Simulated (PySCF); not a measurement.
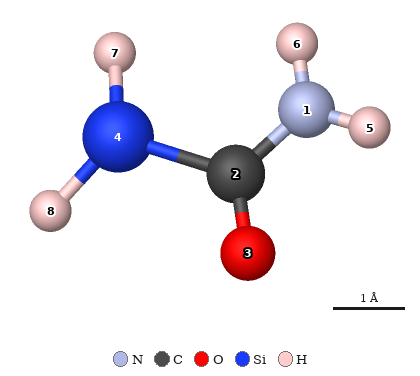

Figure 1. The structure as given in the input (ball-and-stick view, seen at a tilt; atoms are numbered from 1 in the order of the input). Bond lengths as drawn: C–N 1.36 Å, C–O 1.22 Å, C–Si 1.87 Å, H–N 1.00 to 1.01 Å and H–Si 1.44 to 1.46 Å.

Run report: CH₄NOSi, GW calculation

- system: CH₄NOSi, multiplicity 2, SMILES NC(=O)[SiH2]
- method: G0W0 (TPSSh)/6-31G*, UKS (PySCF 2.14.0)

The geometry comes from this level: GFN2-xTB.

Input file (calc.py):
```python
from pyscf import gto, dft
from pyscf.gw.ugw_ac import UGWAC

molecule = gto.M(
    atom='start.xyz',
    max_memory=1860,
    basis='6-31g*',
    verbose=3,
    spin=1,
)

mf = dft.UKS(molecule, xc='tpssh')
mf.grids.level = 4
mf.conv_tol = 1e-10
mf.kernel()
if not mf.converged:
    mf = mf.newton().run(mf.mo_coeff, mf.mo_occ)

e_tot = mf.e_tot
print('E(%s) = %.9f' % ('TPSSH', e_tot))

nocc = molecule.nelec[0]
orbs = list(range(max(0, nocc - 2), min(molecule.nao, nocc + 2)))
mygw = UGWAC(mf)
mygw.orbs = orbs
mygw.kernel()
for s in range(2):
    print('spin', s)
    for p in orbs:
        print('%4d %12.4f %12.4f' % (p + 1, mf.mo_energy[s][p] * 27.211386, mygw.mo_energy[s][p] * 27.211386))
```

File start.xyz:
```
8

N      0.095860     1.353970    -0.170390
C      0.637640     0.115570    -0.001580
O      1.846940    -0.062770    -0.045320
Si    -0.521540    -1.310360     0.349820
H      0.709190     2.139400    -0.316880
H     -0.892290     1.517610    -0.111050
H     -1.928160    -1.119270     0.024240
H      0.052360    -2.634160     0.271160
```

Run as:
```bash
OMP_NUM_THREADS=1 python calc.py
```

Output:
```
WARN: HOMO -0.173511486256299 >= LUMO -0.1735114862563

converged SCF energy = -459.92454474685  <S^2> = 0.75592144  2S+1 = 2.0059127
E(TPSSH) = -459.924544747

WARN: GW QP energies may not be sorted from min to max

spin 0
  19      -6.1950      -8.1661
  20      -5.2792      -7.2559
  21       0.1020       3.1849
  22       0.7539       3.5202
spin 1
  19      -6.0553      -8.0757
  20      -2.8379      -0.0729
  21       0.5809       3.6131
  22       1.0954       3.7838
```

Summary:

| quantity | value |
| --- | --- |
| outcome | converged |
| total energy | −459.924545 hartree |
| basis functions | 68 |
| ⟨S²⟩ | 0.756 |
| dipole moment | 3.40 D |
| hardware | 1 thread of Arm Neoverse V1, 24 GiB of memory available, shared host |
| wall time | 48 s |
| peak memory | 0.44 GiB |
